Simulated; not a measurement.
## Molecular dynamics, with input and output: SiH3ClO2 (part 1 of 4)

System: SiH3ClO2.
Method: RHF/def2-SVP.

It belongs to a series of runs on one base structure; here: dynamics from the highest image of the converged band.

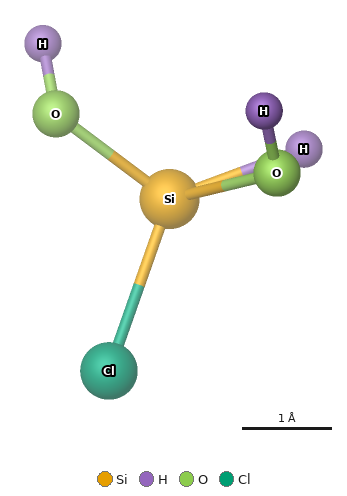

Fig. 1: The input geometry (ball-and-stick view, seen at a tilt).

**Results in brief**

| quantity | value |
| --- | --- |
| outcome | finished |
| mean temperature over the second half | 3098 K |
| trajectory | 200 steps, 100 fs |
| ensemble | nve |
| temperature in the input | 300.0 K |
| time step | 0.5 fs |
| potential energy (last step) | −24478.4224 eV |
| mean-field energy (last step) | −24478.4224 eV |
| largest force (length of the vector) (last step) | 9.609 eV/Å |
| hardware | 1 thread of Arm Neoverse V1, 24 GiB of memory available, shared host |
| wall time | 3.6 min |
| peak memory | 0.12 GiB |

So short a trajectory is not equilibrated.

**Input file**
```yaml
crystal:
  periodic: [false, false, false]
  atoms:
    - { symbol: Si, position_ang: [-0.249663, 0.072855, 0.389989] }
    - { symbol: H, position_ang: [0.91078, -0.009085, 1.513229] }
    - { symbol: O, position_ang: [1.568396, -0.027171, 0.420448] }
    - { symbol: H, position_ang: [2.009853, -0.821827, 0.12889] }
    - { symbol: Cl, position_ang: [-0.685462, 1.637171, -0.894587] }
    - { symbol: O, position_ang: [-0.70215, -1.279728, -0.436356] }
    - { symbol: H, position_ang: [-1.084857, -1.993613, 0.049588] }
basis:
  gaussian: { orbitals: def2-SVP }
hamiltonian:
  xc: hf
md:
  timestep: 0.5
  n_steps: 200
  ensemble: nve
  temperature: 300.0
  initial_velocities: maxwell_boltzmann
  seed: 8635
```

Launched with:
```bash
dft run input.yaml --threads 1 --pin off --max-ram 2048MiB --backend cpu --events-out ev --progress --plain --runs-dir out
```

**Output**
```
Engine: dft, aarch64-unknown-linux-gnu
Functional definition: HF
  exchange = exact_x
  correlation = 0
790 factors; integrals over basis functions are off by at most 4.4e-4 eV
mean field evaluation 1: about -24474.2180 eV, gradient 4.2e1 eV
mean field evaluation 2: about -24474.2190 eV, gradient 4.2e1 eV
mean field evaluation 4: about -24477.6328 eV, gradient 2.8e0 eV
mean field evaluation 8: about -24477.6683 eV, gradient 1.0e-1 eV
mean field -24477.66838417 eV, -899.5377215586 hartree, gradient 2.2e-5 eV, S^2 0.000000; 0 other end points of the search recorded, 0 dependent functions left out
the calculation of the forces begins
reference -24477.66838417 eV, -899.5377215586 hartree; 25, 25 occupied and 54, 54 virtual orbitals, 790 factors
md step     0: t =     0.00 fs  T =   300.0 K  F+E_penalty+E_count = -24477.66838417 eV  E_kin = 0.193890 eV  conserved = -24477.47449417 eV  (29 SCF iters)
these checks for a lower state are left out or cut short: starts, cluster_reference, orbital_swaps, neighbouring_geometries, increment
790 factors; integrals over basis functions are off by at most 4.3e-4 eV
mean field evaluation 16: about -24477.6662 eV, gradient 2.2e-5 eV
mean field -24477.66621314 eV, -899.5376417749 hartree, gradient 3.8e-5 eV, S^2 0.000000; 0 other end points of the search recorded, 0 dependent functions left out
the calculation of the forces begins
reference -24477.66621314 eV, -899.5376417749 hartree; 25, 25 occupied and 54, 54 virtual orbitals, 790 factors
md step     1: t =     0.50 fs  T =   296.8 K  F+E_penalty+E_count = -24477.66621314 eV  E_kin = 0.191801 eV  conserved = -24477.47441192 eV  (25 SCF iters)
[... from here on the SCF iterations and repeated set-up lines of each step are left out, up to the last step ...]
md step     2: t =     1.00 fs  T =   288.7 K  F+E_penalty+E_count = -24477.66081762 eV  E_kin = 0.186566 eV  conserved = -24477.47425127 eV  (26 SCF iters)
md step     3: t =     1.50 fs  T =   279.3 K  F+E_penalty+E_count = -24477.65458384 eV  E_kin = 0.180483 eV  conserved = -24477.47410037 eV  (24 SCF iters)
md step     4: t =     2.00 fs  T =   271.9 K  F+E_penalty+E_count = -24477.64977720 eV  E_kin = 0.175738 eV  conserved = -24477.47403880 eV  (25 SCF iters)
md step     5: t =     2.50 fs  T =   268.1 K  F+E_penalty+E_count = -24477.64735249 eV  E_kin = 0.173275 eV  conserved = -24477.47407761 eV  (25 SCF iters)
md step     6: t =     3.00 fs  T =   267.1 K  F+E_penalty+E_count = -24477.64678664 eV  E_kin = 0.172637 eV  conserved = -24477.47414936 eV  (24 SCF iters)
md step     7: t =     3.50 fs  T =   267.6 K  F+E_penalty+E_count = -24477.64708510 eV  E_kin = 0.172929 eV  conserved = -24477.47415644 eV  (24 SCF iters)
md step     8: t =     4.00 fs  T =   269.6 K  F+E_penalty+E_count = -24477.64825565 eV  E_kin = 0.174221 eV  conserved = -24477.47403420 eV  (24 SCF iters)
md step     9: t =     4.50 fs  T =   276.2 K  F+E_penalty+E_count = -24477.65230816 eV  E_kin = 0.178527 eV  conserved = -24477.47378075 eV  (25 SCF iters)
md step    10: t =     5.00 fs  T =   293.8 K  F+E_penalty+E_count = -24477.66331061 eV  E_kin = 0.189866 eV  conserved = -24477.47344416 eV  (25 SCF iters)
md step    11: t =     5.50 fs  T =   330.5 K  F+E_penalty+E_count = -24477.68667538 eV  E_kin = 0.213587 eV  conserved = -24477.47308843 eV  (25 SCF iters)
md step    12: t =     6.00 fs  T =   395.2 K  F+E_penalty+E_count = -24477.72818991 eV  E_kin = 0.255425 eV  conserved = -24477.47276447 eV  (24 SCF iters)
md step    13: t =     6.50 fs  T =   496.3 K  F+E_penalty+E_count = -24477.79325962 eV  E_kin = 0.320762 eV  conserved = -24477.47249758 eV  (25 SCF iters)
md step    14: t =     7.00 fs  T =   641.0 K  F+E_penalty+E_count = -24477.88658109 eV  E_kin = 0.414290 eV  conserved = -24477.47229155 eV  (24 SCF iters)
md step    15: t =     7.50 fs  T =   835.6 K  F+E_penalty+E_count = -24478.01218403 eV  E_kin = 0.540038 eV  conserved = -24477.47214639 eV  (24 SCF iters)
md step    16: t =     8.00 fs  T =  1085.4 K  F+E_penalty+E_count = -24478.17354942 eV  E_kin = 0.701468 eV  conserved = -24477.47208100 eV  (24 SCF iters)
md step    17: t =     8.50 fs  T =  1394.5 K  F+E_penalty+E_count = -24478.37339995 eV  E_kin = 0.901248 eV  conserved = -24477.47215238 eV  (24 SCF iters)
md step    18: t =     9.00 fs  T =  1764.5 K  F+E_penalty+E_count = -24478.61283369 eV  E_kin = 1.140383 eV  conserved = -24477.47245093 eV  (24 SCF iters)
md step    19: t =     9.50 fs  T =  2192.1 K  F+E_penalty+E_count = -24478.88983916 eV  E_kin = 1.416774 eV  conserved = -24477.47306489 eV  (24 SCF iters)
md step    20: t =    10.00 fs  T =  2667.1 K  F+E_penalty+E_count = -24479.19776799 eV  E_kin = 1.723745 eV  conserved = -24477.47402258 eV  (24 SCF iters)
md step    21: t =    10.50 fs  T =  3171.1 K  F+E_penalty+E_count = -24479.52470650 eV  E_kin = 2.049454 eV  conserved = -24477.47525214 eV  (24 SCF iters)
md step    22: t =    11.00 fs  T =  3679.2 K  F+E_penalty+E_count = -24479.85443670 eV  E_kin = 2.377843 eV  conserved = -24477.47659364 eV  (23 SCF iters)
md step    23: t =    11.50 fs  T =  4163.7 K  F+E_penalty+E_count = -24480.16885708 eV  E_kin = 2.691001 eV  conserved = -24477.47785570 eV  (30 SCF iters)
md step    24: t =    12.00 fs  T =  4598.6 K  F+E_penalty+E_count = -24480.45097552 eV  E_kin = 2.972103 eV  conserved = -24477.47887285 eV  (23 SCF iters)
md step    25: t =    12.50 fs  T =  4963.5 K  F+E_penalty+E_count = -24480.68745577 eV  E_kin = 3.207911 eV  conserved = -24477.47954445 eV  (22 SCF iters)
md step    26: t =    13.00 fs  T =  5245.5 K  F+E_penalty+E_count = -24480.87004336 eV  E_kin = 3.390193 eV  conserved = -24477.47985026 eV  (22 SCF iters)
md step    27: t =    13.50 fs  T =  5439.9 K  F+E_penalty+E_count = -24480.99567336 eV  E_kin = 3.515829 eV  conserved = -24477.47984425 eV  (23 SCF iters)
md step    28: t =    14.00 fs  T =  5548.3 K  F+E_penalty+E_count = -24481.06548707 eV  E_kin = 3.585865 eV  conserved = -24477.47962158 eV  (23 SCF iters)
md step    29: t =    14.50 fs  T =  5576.4 K  F+E_penalty+E_count = -24481.08332816 eV  E_kin = 3.604052 eV  conserved = -24477.47927652 eV  (23 SCF iters)
md step    30: t =    15.00 fs  T =  5532.3 K  F+E_penalty+E_count = -24481.05437504 eV  E_kin = 3.575509 eV  conserved = -24477.47886598 eV  (23 SCF iters)
md step    31: t =    15.50 fs  T =  5424.7 K  F+E_penalty+E_count = -24480.98439589 eV  E_kin = 3.505992 eV  conserved = -24477.47840343 eV  (23 SCF iters)
md step    32: t =    16.00 fs  T =  5263.5 K  F+E_penalty+E_count = -24480.87970405 eV  E_kin = 3.401829 eV  conserved = -24477.47787548 eV  (36 SCF iters)
md step    33: t =    16.50 fs  T =  5059.9 K  F+E_penalty+E_count = -24480.74747936 eV  E_kin = 3.270198 eV  conserved = -24477.47728107 eV  (37 SCF iters)
md step    34: t =    17.00 fs  T =  4826.2 K  F+E_penalty+E_count = -24480.59584397 eV  E_kin = 3.119171 eV  conserved = -24477.47667273 eV  (37 SCF iters)
md step    35: t =    17.50 fs  T =  4575.3 K  F+E_penalty+E_count = -24480.43317247 eV  E_kin = 2.957031 eV  conserved = -24477.47614132 eV  (37 SCF iters)
md step    36: t =    18.00 fs  T =  4318.4 K  F+E_penalty+E_count = -24480.26675983 eV  E_kin = 2.790990 eV  conserved = -24477.47576994 eV  (37 SCF iters)
md step    37: t =    18.50 fs  T =  4063.2 K  F+E_penalty+E_count = -24480.10159609 eV  E_kin = 2.626022 eV  conserved = -24477.47557448 eV  (28 SCF iters)
md step    38: t =    19.00 fs  T =  3813.5 K  F+E_penalty+E_count = -24479.94014957 eV  E_kin = 2.464663 eV  conserved = -24477.47548627 eV  (28 SCF iters)
md step    39: t =    19.50 fs  T =  3571.1 K  F+E_penalty+E_count = -24479.78339351 eV  E_kin = 2.307993 eV  conserved = -24477.47540019 eV  (27 SCF iters)
md step    40: t =    20.00 fs  T =  3337.7 K  F+E_penalty+E_count = -24479.63238339 eV  E_kin = 2.157141 eV  conserved = -24477.47524261 eV  (28 SCF iters)
md step    41: t =    20.50 fs  T =  3116.8 K  F+E_penalty+E_count = -24479.48936582 eV  E_kin = 2.014357 eV  conserved = -24477.47500877 eV  (27 SCF iters)
md step    42: t =    21.00 fs  T =  2913.6 K  F+E_penalty+E_count = -24479.35784275 eV  E_kin = 1.883089 eV  conserved = -24477.47475364 eV  (29 SCF iters)
md step    43: t =    21.50 fs  T =  2734.3 K  F+E_penalty+E_count = -24479.24172461 eV  E_kin = 1.767173 eV  conserved = -24477.47455181 eV  (28 SCF iters)
md step    44: t =    22.00 fs  T =  2583.5 K  F+E_penalty+E_count = -24479.14415376 eV  E_kin = 1.669692 eV  conserved = -24477.47446173 eV  (29 SCF iters)
md step    45: t =    22.50 fs  T =  2463.4 K  F+E_penalty+E_count = -24479.06658902 eV  E_kin = 1.592088 eV  conserved = -24477.47450072 eV  (28 SCF iters)
md step    46: t =    23.00 fs  T =  2373.3 K  F+E_penalty+E_count = -24479.00853462 eV  E_kin = 1.533891 eV  conserved = -24477.47464315 eV  (26 SCF iters)
md step    47: t =    23.50 fs  T =  2310.3 K  F+E_penalty+E_count = -24478.96797152 eV  E_kin = 1.493136 eV  conserved = -24477.47483585 eV  (27 SCF iters)
md step    48: t =    24.00 fs  T =  2270.1 K  F+E_penalty+E_count = -24478.94222226 eV  E_kin = 1.467185 eV  conserved = -24477.47503685 eV  (27 SCF iters)
md step    49: t =    24.50 fs  T =  2248.8 K  F+E_penalty+E_count = -24478.92864874 eV  E_kin = 1.453385 eV  conserved = -24477.47526396 eV  (27 SCF iters)
md step    50: t =    25.00 fs  T =  2241.7 K  F+E_penalty+E_count = -24478.92444897 eV  E_kin = 1.448823 eV  conserved = -24477.47562550 eV  (27 SCF iters)
md step    51: t =    25.50 fs  T =  2241.7 K  F+E_penalty+E_count = -24478.92513828 eV  E_kin = 1.448842 eV  conserved = -24477.47629673 eV  (27 SCF iters)
md step    52: t =    26.00 fs  T =  2235.4 K  F+E_penalty+E_count = -24478.92215199 eV  E_kin = 1.444726 eV  conserved = -24477.47742571 eV  (27 SCF iters)
md step    53: t =    26.50 fs  T =  2200.3 K  F+E_penalty+E_count = -24478.90102783 eV  E_kin = 1.422027 eV  conserved = -24477.47900055 eV  (27 SCF iters)
md step    54: t =    27.00 fs  T =  2106.6 K  F+E_penalty+E_count = -24478.84221467 eV  E_kin = 1.361512 eV  conserved = -24477.48070269 eV  (27 SCF iters)
md step    55: t =    27.50 fs  T =  1926.2 K  F+E_penalty+E_count = -24478.72664728 eV  E_kin = 1.244880 eV  conserved = -24477.48176693 eV  (27 SCF iters)
md step    56: t =    28.00 fs  T =  1650.7 K  F+E_penalty+E_count = -24478.54782454 eV  E_kin = 1.066843 eV  conserved = -24477.48098134 eV  (26 SCF iters)
md step    57: t =    28.50 fs  T =  1318.7 K  F+E_penalty+E_count = -24478.32950611 eV  E_kin = 0.852291 eV  conserved = -24477.47721477 eV  (23 SCF iters)
md step    58: t =    29.00 fs  T =  1035.3 K  F+E_penalty+E_count = -24478.13992601 eV  E_kin = 0.669124 eV  conserved = -24477.47080216 eV  (23 SCF iters)
md step    59: t =    29.50 fs  T =   954.7 K  F+E_penalty+E_count = -24478.08203341 eV  E_kin = 0.617020 eV  conserved = -24477.46501384 eV  (22 SCF iters)
md step    60: t =    30.00 fs  T =  1204.8 K  F+E_penalty+E_count = -24478.24319476 eV  E_kin = 0.778694 eV  conserved = -24477.46450032 eV  (23 SCF iters)
md step    61: t =    30.50 fs  T =  1793.6 K  F+E_penalty+E_count = -24478.62977026 eV  E_kin = 1.159208 eV  conserved = -24477.47056232 eV  (23 SCF iters)
md step    62: t =    31.00 fs  T =  2586.2 K  F+E_penalty+E_count = -24479.15072372 eV  E_kin = 1.671435 eV  conserved = -24477.47928838 eV  (22 SCF iters)
md step    63: t =    31.50 fs  T =  3384.2 K  F+E_penalty+E_count = -24479.67294164 eV  E_kin = 2.187221 eV  conserved = -24477.48572024 eV  (23 SCF iters)
md step    64: t =    32.00 fs  T =  4030.3 K  F+E_penalty+E_count = -24480.09266551 eV  E_kin = 2.604771 eV  conserved = -24477.48789483 eV  (26 SCF iters)
md step    65: t =    32.50 fs  T =  4455.9 K  F+E_penalty+E_count = -24480.36664584 eV  E_kin = 2.879869 eV  conserved = -24477.48677727 eV  (26 SCF iters)
md step    66: t =    33.00 fs  T =  4668.1 K  F+E_penalty+E_count = -24480.50118478 eV  E_kin = 3.016962 eV  conserved = -24477.48422293 eV  (27 SCF iters)
md step    67: t =    33.50 fs  T =  4711.0 K  F+E_penalty+E_count = -24480.52633939 eV  E_kin = 3.044727 eV  conserved = -24477.48161280 eV  (26 SCF iters)
md step    68: t =    34.00 fs  T =  4635.6 K  F+E_penalty+E_count = -24480.47554250 eV  E_kin = 2.995997 eV  conserved = -24477.47954558 eV  (34 SCF iters)
md step    69: t =    34.50 fs  T =  4483.9 K  F+E_penalty+E_count = -24480.37601607 eV  E_kin = 2.897934 eV  conserved = -24477.47808234 eV  (35 SCF iters)
md step    70: t =    35.00 fs  T =  4286.1 K  F+E_penalty+E_count = -24480.24717299 eV  E_kin = 2.770121 eV  conserved = -24477.47705203 eV  (35 SCF iters)
md step    71: t =    35.50 fs  T =  4063.8 K  F+E_penalty+E_count = -24480.10269594 eV  E_kin = 2.626429 eV  conserved = -24477.47626690 eV  (35 SCF iters)
md step    72: t =    36.00 fs  T =  3833.3 K  F+E_penalty+E_count = -24479.95308505 eV  E_kin = 2.477467 eV  conserved = -24477.47561770 eV  (36 SCF iters)
md step    73: t =    36.50 fs  T =  3608.3 K  F+E_penalty+E_count = -24479.80714263 eV  E_kin = 2.332062 eV  conserved = -24477.47508088 eV  (26 SCF iters)
md step    74: t =    37.00 fs  T =  3400.2 K  F+E_penalty+E_count = -24479.67222285 eV  E_kin = 2.197545 eV  conserved = -24477.47467784 eV  (27 SCF iters)
md step    75: t =    37.50 fs  T =  3217.4 K  F+E_penalty+E_count = -24479.55381432 eV  E_kin = 2.079386 eV  conserved = -24477.47442879 eV  (27 SCF iters)
md step    76: t =    38.00 fs  T =  3064.9 K  F+E_penalty+E_count = -24479.45514911 eV  E_kin = 1.980825 eV  conserved = -24477.47432428 eV  (28 SCF iters)
md step    77: t =    38.50 fs  T =  2944.4 K  F+E_penalty+E_count = -24479.37730443 eV  E_kin = 1.902988 eV  conserved = -24477.47431619 eV  (27 SCF iters)
md step    78: t =    39.00 fs  T =  2855.6 K  F+E_penalty+E_count = -24479.31993285 eV  E_kin = 1.845602 eV  conserved = -24477.47433048 eV  (27 SCF iters)
md step    79: t =    39.50 fs  T =  2797.6 K  F+E_penalty+E_count = -24479.28241537 eV  E_kin = 1.808119 eV  conserved = -24477.47429661 eV  (28 SCF iters)
md step    80: t =    40.00 fs  T =  2770.8 K  F+E_penalty+E_count = -24479.26496276 eV  E_kin = 1.790778 eV  conserved = -24477.47418493 eV  (27 SCF iters)
md step    81: t =    40.50 fs  T =  2777.5 K  F+E_penalty+E_count = -24479.26909603 eV  E_kin = 1.795069 eV  conserved = -24477.47402714 eV  (27 SCF iters)
md step    82: t =    41.00 fs  T =  2821.1 K  F+E_penalty+E_count = -24479.29719080 eV  E_kin = 1.823286 eV  conserved = -24477.47390513 eV  (27 SCF iters)
md step    83: t =    41.50 fs  T =  2904.8 K  F+E_penalty+E_count = -24479.35129910 eV  E_kin = 1.877403 eV  conserved = -24477.47389656 eV  (27 SCF iters)
md step    84: t =    42.00 fs  T =  3029.5 K  F+E_penalty+E_count = -24479.43199273 eV  E_kin = 1.957963 eV  conserved = -24477.47403010 eV  (27 SCF iters)
md step    85: t =    42.50 fs  T =  3193.0 K  F+E_penalty+E_count = -24479.53793043 eV  E_kin = 2.063654 eV  conserved = -24477.47427622 eV  (23 SCF iters)
md step    86: t =    43.00 fs  T =  3391.1 K  F+E_penalty+E_count = -24479.66628336 eV  E_kin = 2.191696 eV  conserved = -24477.47458723 eV  (23 SCF iters)
md step    87: t =    43.50 fs  T =  3618.3 K  F+E_penalty+E_count = -24479.81344293 eV  E_kin = 2.338489 eV  conserved = -24477.47495401 eV  (23 SCF iters)
md step    88: t =    44.00 fs  T =  3867.8 K  F+E_penalty+E_count = -24479.97517479 eV  E_kin = 2.499733 eV  conserved = -24477.47544153 eV  (23 SCF iters)
md step    89: t =    44.50 fs  T =  4130.4 K  F+E_penalty+E_count = -24480.14568123 eV  E_kin = 2.669494 eV  conserved = -24477.47618726 eV  (23 SCF iters)
md step    90: t =    45.00 fs  T =  4391.5 K  F+E_penalty+E_count = -24480.31558532 eV  E_kin = 2.838207 eV  conserved = -24477.47737862 eV  (23 SCF iters)
md step    91: t =    45.50 fs  T =  4626.4 K  F+E_penalty+E_count = -24480.46924220 eV  E_kin = 2.990026 eV  conserved = -24477.47921594 eV  (23 SCF iters)
md step    92: t =    46.00 fs  T =  4796.8 K  F+E_penalty+E_count = -24480.58201911 eV  E_kin = 3.100169 eV  conserved = -24477.48185046 eV  (23 SCF iters)
md step    93: t =    46.50 fs  T =  4848.2 K  F+E_penalty+E_count = -24480.61864089 eV  E_kin = 3.133417 eV  conserved = -24477.48522349 eV  (23 SCF iters)
md step    94: t =    47.00 fs  T =  4713.6 K  F+E_penalty+E_count = -24480.53510722 eV  E_kin = 3.046386 eV  conserved = -24477.48872141 eV  (28 SCF iters)
md step    95: t =    47.50 fs  T =  4329.7 K  F+E_penalty+E_count = -24480.28903636 eV  E_kin = 2.798280 eV  conserved = -24477.49075640 eV  (23 SCF iters)
md step    96: t =    48.00 fs  T =  3674.3 K  F+E_penalty+E_count = -24479.86359405 eV  E_kin = 2.374698 eV  conserved = -24477.48889616 eV  (22 SCF iters)
md step    97: t =    48.50 fs  T =  2816.2 K  F+E_penalty+E_count = -24479.30157646 eV  E_kin = 1.820090 eV  conserved = -24477.48148670 eV  (23 SCF iters)
md step    98: t =    49.00 fs  T =  1941.6 K  F+E_penalty+E_count = -24478.72536387 eV  E_kin = 1.254827 eV  conserved = -24477.47053664 eV  (22 SCF iters)
md step    99: t =    49.50 fs  T =  1300.9 K  F+E_penalty+E_count = -24478.30325033 eV  E_kin = 0.840743 eV  conserved = -24477.46250686 eV  (23 SCF iters)
md step   100: t =    50.00 fs  T =  1072.2 K  F+E_penalty+E_count = -24478.15593766 eV  E_kin = 0.692952 eV  conserved = -24477.46298525 eV  (24 SCF iters)
md step   101: t =    50.50 fs  T =  1249.6 K  F+E_penalty+E_count = -24478.27800166 eV  E_kin = 0.807602 eV  conserved = -24477.47039927 eV  (23 SCF iters)
md step   102: t =    51.00 fs  T =  1669.5 K  F+E_penalty+E_count = -24478.55748041 eV  E_kin = 1.078985 eV  conserved = -24477.47849503 eV  (23 SCF iters)
md step   103: t =    51.50 fs  T =  2136.3 K  F+E_penalty+E_count = -24478.86376549 eV  E_kin = 1.380660 eV  conserved = -24477.48310579 eV  (23 SCF iters)
md step   104: t =    52.00 fs  T =  2519.7 K  F+E_penalty+E_count = -24479.11247702 eV  E_kin = 1.628487 eV  conserved = -24477.48398999 eV  (23 SCF iters)
md step   105: t =    52.50 fs  T =  2773.2 K  F+E_penalty+E_count = -24479.27506237 eV  E_kin = 1.792348 eV  conserved = -24477.48271450 eV  (23 SCF iters)
md step   106: t =    53.00 fs  T =  2905.7 K  F+E_penalty+E_count = -24479.35873623 eV  E_kin = 1.877983 eV  conserved = -24477.48075281 eV  (23 SCF iters)
```
